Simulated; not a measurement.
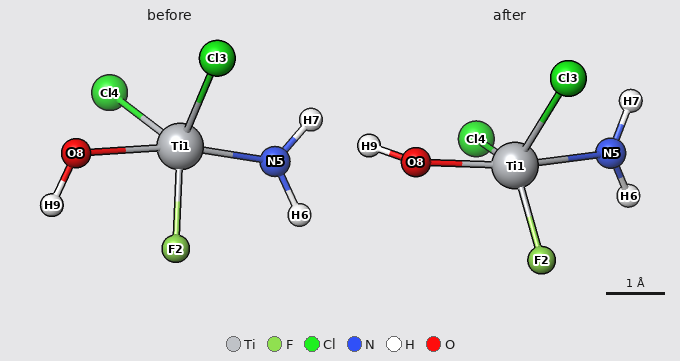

The structure of TiNH3OCl2F (multiplicity 2) before (left) and after (right) a relaxation, at one scale.

A ball-and-stick model, seen from a free direction.

The run was meant to prepare an end point of a later path (reaction) calculation, from a guessed geometry; whether the relaxed structure still is that end point isn't judged here.

Computed with an electronic-structure code, UKS PBE/def2-SVP.

Input
```yaml
crystal:
  periodic: [false, false, false]
  atoms:
    - { symbol: Ti, position_ang: [-0.10915, -0.374284, 0.715733] }
    - { symbol: F, position_ang: [-0.719683, -1.60556, 1.89231] }
    - { symbol: Cl, position_ang: [2.00193, -0.229466, 0.048672] }
    - { symbol: Cl, position_ang: [-1.180848, 1.56611, 0.375868] }
    - { symbol: "N", position_ang: [-0.81348, -1.409087, -0.716514] }
    - { symbol: H, position_ang: [-1.340659, -2.279535, -0.568445] }
    - { symbol: H, position_ang: [-0.689514, -1.242505, -1.724481] }
    - { symbol: O, position_ang: [0.334506, 0.535514, 2.442873] }
    - { symbol: H, position_ang: [-0.289303, 0.263114, 3.181584] }
magnetization:
  spin_polarized: true
  initial_magnetization: 1
basis:
  gaussian: { orbitals: def2-SVP }
hamiltonian:
  xc: pbe
relax:
  f_tol: 0.03
  max_steps: 50
output:
  orbitals: {}
```

Launched with:
```bash
dft run input.yaml --threads 4 --pin off --max-ram 5120MiB --backend cpu --events-out ev --progress --plain --runs-dir out
```

Describe what moved and what it gained.

Answer. After 14 accepted moves (16 points after the start) the energy has fallen by 27.9 kcal/mol. Largest force component: 0.94 eV/Å at the start, 0.011 eV/Å at the end. The line search rejected the trial steps at points 5, 13 of the run, counted from 0. The largest move after the best rigid fit is that of H9, 1.16 Å. Largest moves by element: H 1.16 Å, Cl 0.95 Å, F 0.65 Å, Ti 0.52 Å, N 0.16 Å, O 0.16 Å. Some distances before and after: Ti1–N5 1.902 → 2.127 Å, Ti1–O8 2.002 → 1.779 Å, Ti1–Cl4 2.243 → 2.382 Å, Ti1–F2 1.809 → 1.750 Å. Bond angles that change, for instance: Cl4–Ti1–N5 100.3° → 67.7°, F2–Ti1–O8 79.8° → 103.3°, Ti1–O8–H9 111.9° → 134.3°.

Run time: the PBE/def2-SVP relaxation behind this (9 atoms in its input) took 36 s of wall time on 4 threads of Intel Xeon 6975P-C (Granite Rapids), with a peak memory of 0.39 GiB. The host was shared, so the time is rough. The program was a development build.
